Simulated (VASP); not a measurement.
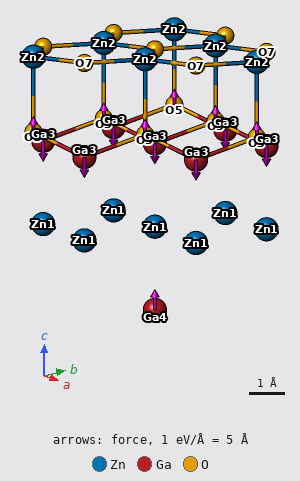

Starting geometry of crystalline Zn2Ga2O3 (a generated structure, set up in P-6m2) with the computed forces as purple arrows. Style: ball-and-stick. Shown: the atoms within 5.0 Å of the atom that moves most (axes of the cell of the calculation), slightly off an axis.

The run lets cell and atoms move.

All numbers below come from Kohn-Sham DFT of a periodic cell, PBE, VASP PAW PBE potentials, recommended (VASP).

Input file:
```
PREC     = Accurate       # precision mode
ENCUT    = 520            # plane-wave cutoff, eV
EDIFF    = 1E-6           # SCF threshold, eV
ISMEAR   = 0              # smearing method
SIGMA    = 0.1            # smearing width, eV
LREAL    = F              # projectors in reciprocal space
LASPH    = T              # aspherical terms in the spheres
NELM     = 120            # most SCF steps
ALGO     = Normal         # electronic algorithm
ISIF     = 3              # what is computed and relaxed
LWAVE    = F              # write WAVECAR
LCHARG   = F              # write CHGCAR
GGA      = PE             # functional
IBRION   = 2              # ionic algorithm
NSW      = 90             # ionic steps
EDIFFG   = -0.01          # ionic threshold
KPAR     = 4
```

Run as
```bash
cat potpaw_PBE.64/Zn/POTCAR potpaw_PBE.64/Ga_d/POTCAR potpaw_PBE.64/O/POTCAR > POTCAR
mpirun -np 4 vasp_std > vasp.out
```

Question: Is this structure relaxed? If not, where do the atoms go?

Answer: It isn't relaxed: the largest force vector, on Ga atoms, is 0.13 eV/Å. The final displacements follow the starting forces only in part (cosine between the two patterns 0.44). The largest moves relative to the cell, 0.20 Å, are those of Ga3 and Ga4. Ga3 goes along −c. Largest moves by element: Ga 0.20 Å, O 0.10 Å. Zn stays in place. Cell: a = b 3.315 → 3.219 Å (−2.9 %), c 10.539 → 11.424 Å (+8.4 %). Volume +2.2 %. Among the contacts that change: Zn2–O5 2.235 → 2.522 Å, Zn2–O7 1.914 → 1.859 Å, Ga3–O5 1.994 → 1.987 Å. Among the angles between lasting bonds that change: Ga3–O5–Ga3 112.4° → 108.2°, O5–Ga3–O5 112.4° → 108.2°. The space group stays P-6m2 (No. 187). The energy falls by 18.6 meV per atom in 18 geometry steps. Largest force component: 0.13 eV/Å at the start, 0.0098 eV/Å at the end. Pressure: 0.99 GPa at the start and −0.02 GPa at the end.

Limits of the set-up: without a dispersion correction the spacing of layers or molecules that only dispersion holds together is unreliable.

Cost: the PBE cell relaxation behind this (7 atoms in its input) took 9.2 min of wall time on 4 MPI ranks of Intel Xeon Platinum 8488C (Sapphire Rapids). The host was shared with other jobs, which can slow a run.
